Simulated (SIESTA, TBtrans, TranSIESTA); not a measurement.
# 13 atomic layers of Si(001), Si-terminated, between Fe(100) leads: electron transport, part 4 of 4

Aim: the magnetoresistance of 13 atomic layers of Si(001), Si-terminated, between Fe(100) leads. The current runs along the third cell vector; the first and last atoms are layers of the leads.

SIESTA 5.4.2, TranSIESTA 5.4.2 and TBtrans 5.4.2; LDA, numerical atomic orbitals (SZP), PseudoDojo norm-conserving files converted to PSML; Green functions with half-infinite leads (the session's first sound run).

So far, conductance (G₀): step 4 (T(E) at 0 V, case parallel) 0.0146.

## Step 6: Self-consistent junction, 0 V, case antiparallel

This step: LDA, numerical atomic orbitals (SZP), PseudoDojo norm-conserving files converted to PSML; open system by non-equilibrium Green functions (TranSIESTA 5.4.2).

System of this step: 13 atomic layers of Si(001), Si-terminated, between Fe(100) leads, antiparallel. The cell holds 47 atoms: 34 Fe and 13 Si. Its edges and angles: a = 4.002 Å, b = 4.002 Å, c = 41.567 Å, α = 90.0°, β = 90.0°, γ = 90.0°. Regions: left electrode layer, 12 atoms (12 Fe); scattering region, 23 atoms (10 Fe and 13 Si); right electrode layer, 12 atoms (12 Fe). The structure's axis is c.

Changed here: antiparallel.

DEV.fdf reads:

```
SystemLabel DEV
NumberOfAtoms 47
NumberOfSpecies 2
%block ChemicalSpeciesLabel
  1 26 Fe
  2 14 Si
%endblock ChemicalSpeciesLabel
LatticeConstant 1.0 Ang
%block LatticeVectors
  4.002224 0.000000 0.000000
  0.000000 4.002224 0.000000
  0.000000 0.000000 41.567281
%endblock LatticeVectors
AtomicCoordinatesFormat Ang
%block AtomicCoordinatesAndAtomicSpecies
  0.000000 0.000000 0.707500 1
  2.001112 2.001112 0.707500 1
  2.001112 0.000000 2.122500 1
  0.000000 2.001112 2.122500 1
  0.000000 0.000000 3.537500 1
  2.001112 2.001112 3.537500 1
  2.001112 0.000000 4.952500 1
  0.000000 2.001112 4.952500 1
  0.000000 0.000000 6.367500 1
  2.001112 2.001112 6.367500 1
  2.001112 0.000000 7.782500 1
  0.000000 2.001112 7.782500 1
  0.000000 0.000000 9.197500 1
  2.001112 2.001112 9.197500 1
  2.001112 0.000000 10.612500 1
  0.000000 2.001112 10.612500 1
  0.000000 0.000000 12.127640 2
  2.001112 0.000000 13.452390 2
  2.001112 2.001112 14.777140 2
  0.000000 2.001112 16.101890 2
  0.000000 0.000000 17.426640 2
  2.001112 0.000000 18.751390 2
  2.001112 2.001112 20.076140 2
  0.000000 2.001112 21.400890 2
  0.000000 0.000000 22.725640 2
  2.001112 0.000000 24.050390 2
  2.001112 2.001112 25.375140 2
  0.000000 2.001112 26.699890 2
  0.000000 0.000000 28.024640 2
  2.001112 0.000000 29.539781 1
  0.000000 2.001112 29.539781 1
  0.000000 0.000000 30.954781 1
  2.001112 2.001112 30.954781 1
  2.001112 0.000000 32.369781 1
  0.000000 2.001112 32.369781 1
  0.000000 0.000000 33.784781 1
  2.001112 2.001112 33.784781 1
  2.001112 0.000000 35.199781 1
  0.000000 2.001112 35.199781 1
  0.000000 0.000000 36.614781 1
  2.001112 2.001112 36.614781 1
  2.001112 0.000000 38.029781 1
  0.000000 2.001112 38.029781 1
  0.000000 0.000000 39.444781 1
  2.001112 2.001112 39.444781 1
  2.001112 0.000000 40.859781 1
  0.000000 2.001112 40.859781 1
%endblock AtomicCoordinatesAndAtomicSpecies
%block DM.InitSpin
  1 2.50
  2 2.50
  3 2.50
  4 2.50
  5 2.50
  6 2.50
  7 2.50
  8 2.50
  9 2.50
  10 2.50
  11 2.50
  12 2.50
  13 2.50
  14 2.50
  15 2.50
  16 2.50
  30 -2.50
  31 -2.50
  32 -2.50
  33 -2.50
  34 -2.50
  35 -2.50
  36 -2.50
  37 -2.50
  38 -2.50
  39 -2.50
  40 -2.50
  41 -2.50
  42 -2.50
  43 -2.50
  44 -2.50
  45 -2.50
  46 -2.50
  47 -2.50
%endblock DM.InitSpin
XC.Functional LDA
XC.Authors PW92
PAO.BasisSize SZP
PAO.EnergyShift 0.01 Ry
PAO.SplitNorm 0.15
Mesh.Cutoff 300 Ry
ElectronicTemperature 300 K
Spin polarized
MaxSCFIterations 200
SCF.MustConverge true
SCF.DM.Tolerance 0.002
SCF.H.Tolerance 0.03 eV
TS.SCF.DM.Tolerance 0.0001
TS.SCF.H.Tolerance 2.205e-04 Ry
SCF.Mixer.Method Pulay
SCF.Mixer.Weight 0.05
SCF.Mixer.History 10
WriteMullikenPop 1
%block kgrid.MonkhorstPack
  6 0 0 0.0
  0 6 0 0.0
  0 0 2 0.0
%endblock kgrid.MonkhorstPack
%block TS.Elecs
  Left
  Right
%endblock TS.Elecs
%block TS.Elec.Left
  HS ELEC.TSHS
  DM-init bulk
  chemical-potential Left
  semi-inf-direction -A3
  electrode-position 1
  bulk true
  Eta 0.0001 eV
  Out-of-core true
  tbt.Out-of-core false
%endblock TS.Elec.Left
%block TS.Elec.Right
  HS ELECR.TSHS
  DM-init bulk
  chemical-potential Right
  semi-inf-direction +A3
  electrode-position end -1
  bulk true
  Eta 0.0001 eV
  Out-of-core true
  tbt.Out-of-core false
%endblock TS.Elec.Right
%block TS.ChemPots
  Left
  Right
%endblock TS.ChemPots
%block TS.ChemPot.Left
  mu V/2
  contour.eq
    begin
      C-Left
      T-Left
    end
%endblock TS.ChemPot.Left
%block TS.Contour.C-Left
  part circle
  from -110.0 eV + V/2 to -10 kT + V/2
  points 40
  method g-legendre
%endblock TS.Contour.C-Left
%block TS.Contour.T-Left
  part tail
  from prev to inf
  points 10
  method g-fermi
%endblock TS.Contour.T-Left
%block TS.ChemPot.Right
  mu -V/2
  contour.eq
    begin
      C-Right
      T-Right
    end
%endblock TS.ChemPot.Right
%block TS.Contour.C-Right
  part circle
  from -110.0 eV - V/2 to -10 kT - V/2
  points 40
  method g-legendre
%endblock TS.Contour.C-Right
%block TS.Contour.T-Right
  part tail
  from prev to inf
  points 10
  method g-fermi
%endblock TS.Contour.T-Right
TS.Elecs.Neglect.Principal true
TS.Contours.Eq.Pole 2.5 eV
%block TS.Contours.nEq
  neq
%endblock TS.Contours.nEq
%block TS.Contour.nEq.neq
  part line
  from -|V|/2 - 5 kT to |V|/2 + 5 kT
  delta 0.02 eV
  method mid-rule
%endblock TS.Contour.nEq.neq
Diag.ParallelOverK true
SaveElectrostaticPotential true
DM.UseSaveDM true
SolutionMethod transiesta
TS.Voltage 0 eV
TS.SCF.dQ.Converge false
TS.Contours.nEq.Eta 0.005 eV
```

Command:

```console
$ OMP_NUM_THREADS=1 mpirun -n 4 siesta DEV.fdf > antiparallel.scf0.out
```

The program printed:

```text
[...]
initatomlists: Number of atoms, orbitals, and projectors:     47   559   846
siesta: k-grid: Number of k-points = 46
ts: Voltage                                         =    0.0000 Volts
Attempting to read DM, EDM from TSDE file... Failed...
Attempting to read DM from file... Failed...
InitMesh: MESH = 48 x 48 x 450 = 1036800
[...]
iscf     Eharris(eV)        E_KS(eV)     FreeEng(eV)     dDmax    Ef(eV) dHmax(eV)
[...]
ts-scf:   28  -150239.746910  -150239.752431  -150239.752431  0.000148 -4.304976  0.002308
[...]
ts-scf:   30  -150239.753574  -150239.750791  -150239.750791  0.000106 -4.304976  0.002216
ts-q:   211.032   191.067     0.995   191.067     0.950  0.444E-01 -0.425E+01
ts-scf:   31  -150239.751856  -150239.751320  -150239.751320  0.000094 -4.304976  0.001282
[...]
SCF Convergence by DM+H criterion
max |DM_out - DM_in|         :     0.0000944437
max |H_out - H_in|      (eV) :     0.0012822532
     Q(TS) - Q(dev)          :     0.0444107664
SCF cycle converged after 31 iterations
Total charge                  [Q]  :    295.89577    300.14864    596.04441
Excess charge                [dQ]  :  4.44108E-02
siesta:         Total = -117320.515213
siesta:         Fermi =      -4.304976
Job completed
```

Elapsed: 24 min, on 4 MPI ranks of Arm Neoverse V1, shared host; peak memory 1.6 GiB.

This step gave:

```yaml
orbitals: 559
excess_charge_of_the_open_region: 0.0444 e
```

The open region is not held to a fixed charge; it ends 0.044 electron over neutrality, which can shift levels. The largest force on an atom between the electrode layers and over 3 Å from them is 2.4 eV/Å, so this geometry lies well off its minimum at this level.

## Step 7: T(E) at 0 V, case antiparallel

This step: LDA, numerical atomic orbitals (SZP), PseudoDojo norm-conserving files converted to PSML; open system by non-equilibrium Green functions (TBtrans 5.4.2).

TBT.fdf reads:

```
TS.Voltage 0 eV
%block TBT.k
  8 0 0 0.0
  0 8 0 0.0
  0 0 1 0.0
%endblock TBT.k
%block TBT.Contour.line
  from -1.02 eV to 1.02 eV
  delta 0.04 eV
  method mid-rule
%endblock TBT.Contour.line
TBT.T.Bulk true
TBT.DOS.Gf true
TBT.T.Eig 3
TBT.Elecs.Eta 0.0001 eV
%include DEV.fdf
```

Command:

```console
$ OMP_NUM_THREADS=1 mpirun -n 4 tbtrans TBT.fdf > antiparallel.tbt0.out
```

The program printed:

```text
[set-up: chosen lines alone; mixer, timer, moment and ruler lines and repeats of a warning are left out throughout]
                           *  WELCOME TO TBtrans  *
reinit: Reading from file TBT.fdf
reinit: System Label: DEV
tbt: Number of transport k-points = 34
tbt: Electronic temperature (reference)             =  300.0000 K
tbt: No applied bias
tbt:           >> Electrodes <<
tbt: >> Left
tbt:   Chemical shift                               =    0.000000 eV
tbt:   Electronic temperature                       =  300.000000 K
[...]
Right principal cell is perfect!
Region (23): [A]-device
  [ 13 -- 35 ]
  [ 1 -- 12 ]
  [ 13 -- 18 ]
  [ 36 -- 47 ]
  [ 29 -- 35 ]
Region (4): [TRI] device region
tbt: [memory] sum of electrode and sparse: 14.097 MB
tbt: Estimated file size of DEV.TBT_UP.nc: 3.745 MB
[...]
Currents (ensure entire Fermi function window):
Left -> Right, V [V] / I [A]:  0.00000     V /  0.00000     A
Left -> Right, V [V] / P [W]:  0.00000     V /  0.00000     W
[...]
tbt: Estimated file size of DEV.TBT_DN.nc: 3.745 MB
[...]
Currents (ensure entire Fermi function window):
Left -> Right, V [V] / I [A]:  0.00000     V /  0.00000     A
Left -> Right, V [V] / P [W]:  0.00000     V /  0.00000     W
```

It took 6.4 min on 4 MPI ranks; peak memory 0.28 GiB.

This step gave:

| Item | Value |
| --- | --- |
| transmission of spin up | 0.006411 |
| transmission of spin down | 0.006347 |
| conductance | 0.007722 G₀ |
| conductance per area | 3.74e12 S/m² |

Each spin. The transmission by energy, zero at the Fermi level:

| energy (eV) | up | down |
| --- | --- | --- |
| -1.000 | 0.123 | 0.123 |
| -0.920 | 0.191 | 0.190 |
| -0.840 | 0.140 | 0.139 |
| -0.680 | 0.0655 | 0.0675 |
| -0.640 | 0.0747 | 0.0740 |
| -0.520 | 0.0316 | 0.0315 |
| -0.400 | 0.0119 | 0.0120 |
| -0.240 | 0.00859 | 0.00755 |
| -0.160 | 0.0298 | 0.0292 |
| -0.080 | 0.0130 | 0.0131 |
| 0.000 | 0.00641 | 0.00635 |
| 0.080 | 0.00499 | 0.00499 |
| 0.240 | 0.00653 | 0.00651 |
| 0.400 | 0.0254 | 0.0253 |
| 0.440 | 0.0288 | 0.0287 |
| 0.520 | 0.0102 | 0.0101 |
| 0.680 | 0.0354 | 0.0354 |
| 0.800 | 0.0481 | 0.0481 |
| 0.840 | 0.0258 | 0.0258 |
| 1.000 | 0.166 | 0.167 |

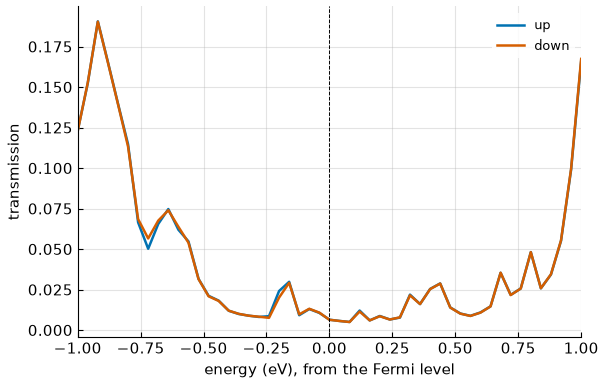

Transmission against energy.

The conductance is 0.00772 G0, 0.53 times that of the case parallel. That is a thermal mean; T at the Fermi level itself gives 0.00638 G0. The largest eigenchannels at the Fermi level pass 0.0062, 0.0061, 1.7e-4 and 1.7e-4 (means over the transverse mesh). Per area that is a resistance of 0.268 Ω µm².

## Step 8: Magnetoresistance

This step: magnetoresistance from the two alignments (SIESTA post-processed).

The two alignments give the magnetoresistance, (G parallel − G antiparallel) / G antiparallel.

This step gave:

| Quantity | Value |
| --- | --- |
| conductance, parallel | 0.01456 G₀ |
| conductance, antiparallel | 0.007722 G₀ |
| magnetoresistance | 88.56 % |

## Step 9: Results

```json
{"conductance, parallel": "0.0146 G₀", "conductance, antiparallel": "0.00772 G₀", "magnetoresistance": "88.6 %"}
```

What this shows: Turning one lead's moments takes the conductance from 0.0146 to 0.00772 G0, a magnetoresistance of (0.01456 − 0.007722) / 0.007722 = 88.6 %. In the case parallel the junction passes 0.53 % of what the lead's channels allow, which is tunnelling. Its spin polarisation (up − down)/(up + down) at the Fermi level is -5.9 %, and it runs from -51 to -5.9 % within 0.08 eV. The geometry stands as built, unrelaxed; at zero bias the first case bears forces up to 2.4 eV/Å on atoms away from the electrode layers. The transverse mesh and the energy step were not refined, so the conductance is not shown to be converged. TranSIESTA warns that the electrodes have fewer than the 20 k-points along the current that it recommends. The barrier is strained to the lead's lattice, with one termination and registry; semilocal functionals give it too small a gap. Moments are collinear throughout. Of the session's 8 records, 1 is not shown: repeated electrode runs and relaxations, cycles of the same form as earlier ones, some side tests of settings, or summaries that rest on unsound runs.

[Logs are printed without paths, hosts, clocks, repeated set-up lines and the standing remarks that a program may print on its own settings, such as how far it seeks lower states.]

[Hosts, paths, dates, database ids (printed as entryN), source tags and the programs' standing remarks are cut or masked in the printed files.]

[The hand estimate by Mott's formula is printed only where it lies within 25 % of the full integral.]
